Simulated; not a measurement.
# F on the Ni(111) surface

F atoms on one face of a Ni(111) slab of four planes, one for every nine atoms of the outermost plane. The atoms were relaxed with PBE. Deeper planes are drawn paler.

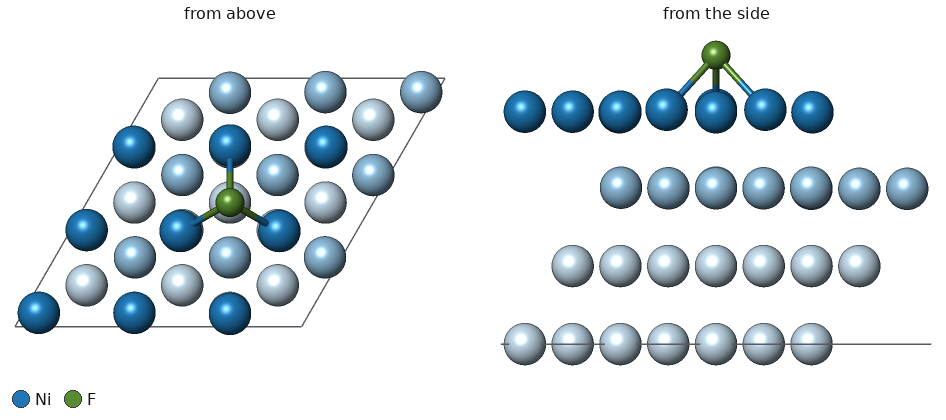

Each F sits in a hollow between three atoms, 1.46 Å above the outermost plane of Ni, with F–Ni distances of 2.06 Å. No atom of the second plane lies below it, which makes it the fcc hollow. Whether another site would be lower in energy isn't told by this run.

Measured cost: 33 min on 4 threads of Arm Neoverse V1, shared host (relaxation of atoms, PBE, spin-polarised, Ni36F, 37 atoms, k-mesh 4×4×1, cutoff 420 eV).
